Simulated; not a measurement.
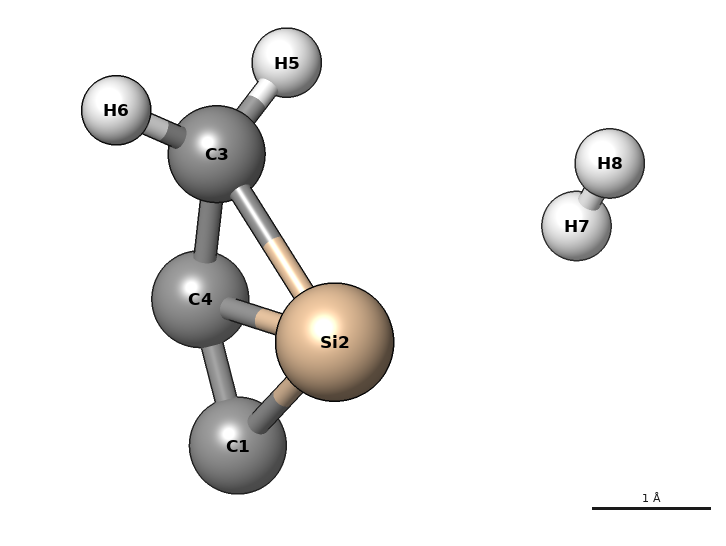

Numbered structure. The computed structure is the end point of a PBE0-D4/def2-TZVP optimisation. No frequency run is at hand to confirm it as a minimum.

Q: Which bond is the longest?

A: Si2–C3, 2.037 Å.

Q: What is the dihedral angle C1–Si2–C3–C4?

A: 0° in size, that is syn (eclipsed).

Run time: the PBE0-D4/def2-TZVP run behind this (8 atoms in its input) took 27 s of wall time on 2 threads of Arm Neoverse V2. The host was shared with other jobs. The program was a development build.
